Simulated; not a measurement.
# Sc3BP2: from a guess to a relaxed structure, part 2 of 2

Aim: relax a trial structure of Sc3BP2 and see where it ends.

DFT PBE, scalar-relativistic, plane waves, PAW. The steps go on from the part before.

## Step 4: Spin check on a coarse mesh

input.yaml reads:

```yaml
crystal:
  lattice:
    - [3.9638029719, 0.0, 0.0]
    - [0.0, 3.9638029719, 0.0]
    - [0.0, 0.0, 7.7248389029]
  atoms:
    - { symbol: Sc, position: [0.0, 0.0, 0.0], spin: 1.0 }
    - { symbol: Sc, position: [0.5, 0.5, 0.7844082748], spin: 1.0 }
    - { symbol: Sc, position: [0.5, 0.5, 0.2155917252], spin: 1.0 }
    - { symbol: B, position: [0.5, 0.5, 0.5] }
    - { symbol: P, position: [0.0, 0.5, 0.5] }
    - { symbol: P, position: [0.5, 0.0, 0.5] }
basis:
  ecutwfc: 420
kpoints:
  mp_grid: { grid: [4, 4, 2] }
hamiltonian:
  xc: pbe
scf:
  occupations: { method: gaussian, width: 0.1 }
  lower_state_search: "off"
output:
  forces: true
  stress: true
  eigenvalues: true
  populations: true
magnetization:
  spin_polarized: true
```

Launch:

```
$ dft run input.yaml --threads 1 --pin off --max-ram 2560MiB --backend cpu --events-out ev --progress --plain --runs-dir out
```

The program printed, shortened:

```text
[...]
SCF converged after 20 iterations
Magnetization: -0.0000 μB (23.0000 up, 23.0000 down)
Absolute magnetization: 0.0000 μB (∫|ρ↑−ρ↓|, with the PAW one-centre terms)
Spin contamination: 0.0000 ħ² per cell (⟨S²⟩ above its minimum at these occupations)
Per-site moments (μB) at R_I (Å): [(-4.441193286639391e-6, 1.3448677946739418), (-1.6467485709158805e-6, 0.9062658435112069), (-1.6467485708837087e-6, 0.9062658435112069), (6.658058068885728e-7, 0.817534362954375), (4.639905650327249e-7, 0.817534362954375), (4.6399056502529637e-7, [...]
Free energy (F): -8073.128666 eV
[...]
E sigma→0 (E₀):  -8073.114918 eV
Entropy (-TS):   -0.027496 eV (-4.583 meV/atom)
Fermi energy:    8.548104 eV
[...]
--- Forces (eV/Å), atoms counted from 1 ---
  atom   1  Sc    -0.00000000     0.00000000     0.00000000
  atom   2  Sc     0.00000000     0.00000000    -0.02157766
  atom   3  Sc     0.00000000     0.00000000     0.02157766
  atom   4  B      0.00000000     0.00000000     0.00000000
  atom   5  P      0.00000000    -0.00000000     0.00000000
  atom   6  P     -0.00000000     0.00000000     0.00000000
[...]
--- Stress (GPa, compression-positive) ---
       -0.047102       0.000000       0.000000
        0.000000      -0.047102       0.000000
        0.000000       0.000000       0.203488
  P = ⅓ Tr σ = 0.0364 GPa (0.364 kbar)
--- Band table (eV; the first three rows and the last of 24) ---
[...]
--- Löwdin populations: 6 sites ---
  site symbol       q [e]    m [muB]
     0     Sc     10.6320    -0.0000
     1     Sc     10.6546    -0.0000
     2     Sc     10.6546    -0.0000
     3      B      3.8274     0.0000
     4      P      4.8077     0.0000
     5      P      4.8077     0.0000
  spilling = 0.013394 (of n_electrons = 46.000000)
```

Wall time 14 s (1 thread of Intel Xeon at 2.70GHz, shared host); peak memory 0.45 GiB.

Site by site:

```tsv
atom	Löwdin electrons
Sc1	10.63
Sc2	10.65
Sc3	10.65
B4	3.83
P5	4.81
P6	4.81
```

The Löwdin counts miss 0.62 of the 46 electrons, which the atomic orbitals do not span, so they are no charges.

The same cell is solved with trial moments on Sc. The largest site moment that stays is 0.00 μB and the cell's total 0.00 μB. The workflow keeps spin only above 0.25 μB on a site, so the next run goes without spin.

## Step 5: Final relaxation

The end of the coarse run is made exact in the group found at a tolerance of 0.06 Å and reduced to its primitive cell.

input.yaml reads:

```yaml
crystal:
  lattice:
    - [3.9638029719, 0.0, 0.0]
    - [0.0, 3.9638029719, 0.0]
    - [0.0, 0.0, 7.7248389029]
  atoms:
    - { symbol: Sc, position: [0.0, 0.0, 0.0] }
    - { symbol: Sc, position: [0.5, 0.5, 0.7844082748] }
    - { symbol: Sc, position: [0.5, 0.5, 0.2155917252] }
    - { symbol: B, position: [0.5, 0.5, 0.5] }
    - { symbol: P, position: [0.0, 0.5, 0.5] }
    - { symbol: P, position: [0.5, 0.0, 0.5] }
basis:
  ecutwfc: 420
kpoints:
  mp_grid: { grid: [10, 10, 6] }
hamiltonian:
  xc: pbe
scf:
  occupations: { method: gaussian, width: 0.1 }
output:
  forces: true
  stress: true
  eigenvalues: true
  write_density: true
  write_potential: true
  elf: true
  volumetric_format: npy
relax:
  adjacent_minimum: "off"
  f_tol: 0.01
  max_steps: 80
  cell: { stress_tol: 0.05 }
```

Launch:

```
$ dft run input.yaml --threads 1 --pin off --max-ram 2560MiB --backend cpu --events-out ev --progress --plain --runs-dir out
```

The program printed, shortened:

```text
Warning: RAYON_NUM_THREADS=1 ignored (pool sized by the plan → 1); use --threads N
[...]
[... 5 set-up lines as earlier in the session ...]
[...]
Crystal: 6 atoms, lattice volume = 121.371 Å³
Basis set: ecut = 420 eV, 2401 PW (Γ), exchange–correlation on 54×54×108 points (8 copies of the dense FFT grid, shifted against one another)
Bands: 29, of which v1, the nominal top of the filled ones, is band 23 counted from 1 (22 counted from 0)
[... 1 set-up line as earlier in the session ...]
Space group: P4/mmm (ITA 123), of the structure as read, at distance tolerance 5.0e-5 Å
k-points: 84 of 600
[...]
       -0.000000       0.000000      -0.035422
  P = ⅓ Tr σ = -0.0430 GPa (-0.430 kbar)
--- Band table (eV; the first three rows and the last of 84) ---
[...]
--- Relaxed structure (3 steps of the walk, 3 accepted, 1 SCFs on fresh bases) ---
  F+E_penalty+E_count = -8073.13362988 eV   max|allowed force component| = 9.510e-3 eV/Å   (the final SCF, on the basis selected at the relaxed cell)
  cell:  # Å, volume = 121.7203 Å³
    - [3.9475693193763326, -3.0837419150779278e-34, 0.0]
    - [-3.0837419150779278e-34, 3.9475693193763326, 0.0]
    - [0.0, 0.0, 7.810940768995406]
  atoms:
    - { symbol: Sc, position: [-4.960018191703659e-35, -5.946960586991633e-36, 0.0] }
    - { symbol: Sc, position: [0.49999999999999994, 0.49999999999999994, 0.7845068596063816] }
    - { symbol: Sc, position: [0.49999999999999994, 0.49999999999999994, 0.21549314039361842] }
    - { symbol: B, position: [0.49999999999999994, 0.49999999999999994, 0.5] }
    - { symbol: P, position: [7.338802426500314e-35, 0.49999999999999994, 0.5] }
    - { symbol: P, position: [0.49999999999999994, -4.428587671163976e-36, 0.5] }
```

It took 88 s on 1 thread of Intel Xeon at 2.70GHz, shared host; peak memory 0.56 GiB.

The steps of the relaxation:

```csv
step,E - E(step 1) (eV/cell),largest force component (eV/Å),pressure (GPa),volume (Å³)
1,0.0000,0.2076,0.14,121.37
2,-0.0063,0.0169,-0.12,121.72
3,-0.0073,0.0096,-0.04,121.72
4,-0.0074,0.0095,-0.04,121.72
```

Step 1 is the start. Step 4 repeats the geometry before it on a plane-wave basis chosen anew for that cell, so its energy need not be comparable with the rows above.

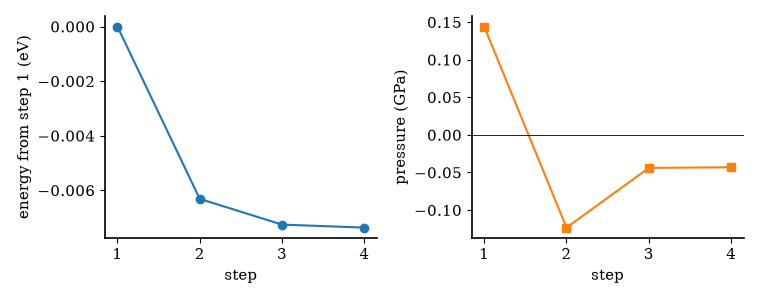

Energy and pressure along the relaxation.

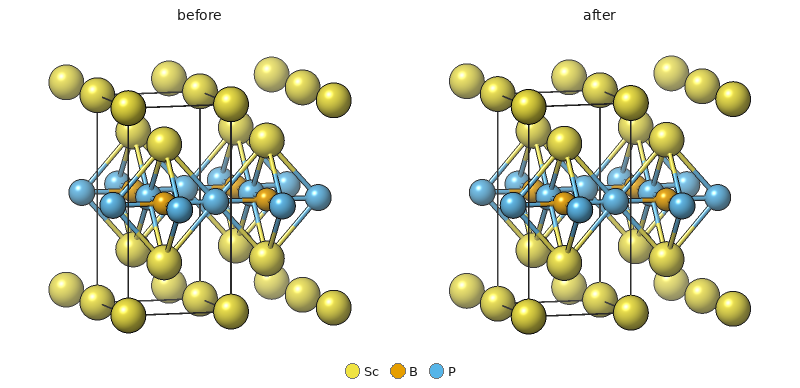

Before and after, at one scale.

|  | before | after | change |
| --- | --- | --- | --- |
| a (Å) | 3.964 | 3.948 | -0.4 % |
| b (Å) | 3.964 | 3.948 | -0.4 % |
| c (Å) | 7.725 | 7.811 | +1.1 % |
| volume (Å³/atom) | 20.23 | 20.29 | +0.3 % |
| shortest distance (Å) | 1.982 | 1.974 | -0.4 % |
| space group (0.01 Å) | P4/mmm | P4/mmm | same |

The run keeps the 16 symmetry operations of the start, so it could not have lowered the symmetry.

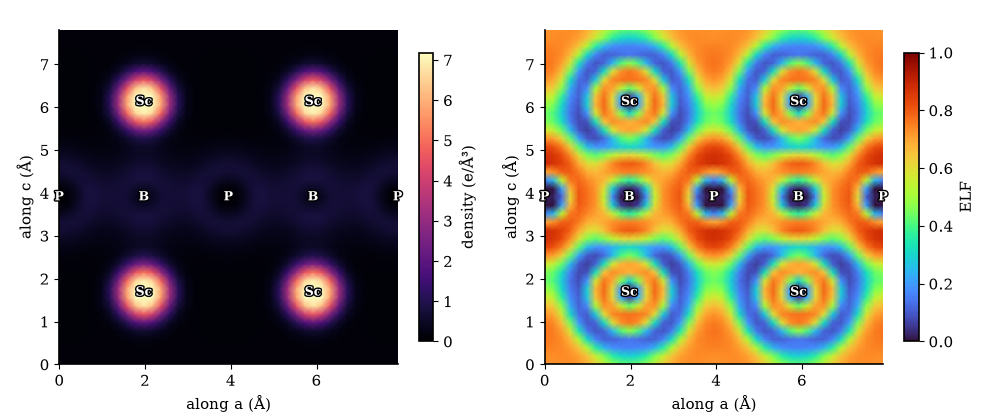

Density (left) and ELF (right) in a lattice plane of the grid's cell (edges 3.95 and 7.81 Å, at 0.500 of the third edge), which holds Sc and B and P. Only atoms in the plane are labelled. Both are smooth fields of the valence electrons: close to the nuclei they are not physical.

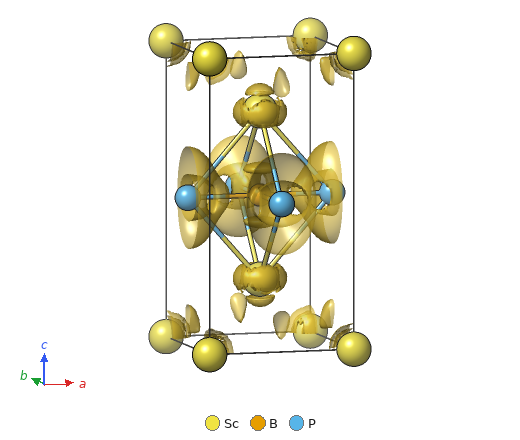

Surface of ELF = 0.74, drawn in one cell.

Outside the cores ELF peaks at 0.88 beside P, off the lines to its neighbours, 0.8 Å from P; 0.80 on the P–B line, 0.8 Å from P; 0.80 on the B–Sc line, 0.8 Å from B.

## Step 6: What came out

What follows sums up all 2 parts. Changes of volume or cell count from the first structure of part 1.

```
                              quantity                                                                      value
symmetry at the end (tolerance 0.05 Å)                                               space group P4/mmm (No. 123)
                     conventional cell  a = 3.948 Å, b = 3.948 Å, c = 7.811 Å, α = 90.00°, β = 90.00°, γ = 90.00°
                                volume                                                              20.29 Å³/atom
     energy over the elements, black P                                                              +0.26 eV/atom
                       gap on the mesh                                                               none (metal)
```

**Reading.** The space group P4/mmm (No. 123) is kept, and the volume per atom grows by 10.7 % from the first guess. The formation energy is positive, so the separate elements lie lower. No finished test with a distortion of lower symmetry is shown, so the end may be a saddle point. Other magnetic orders were not searched.
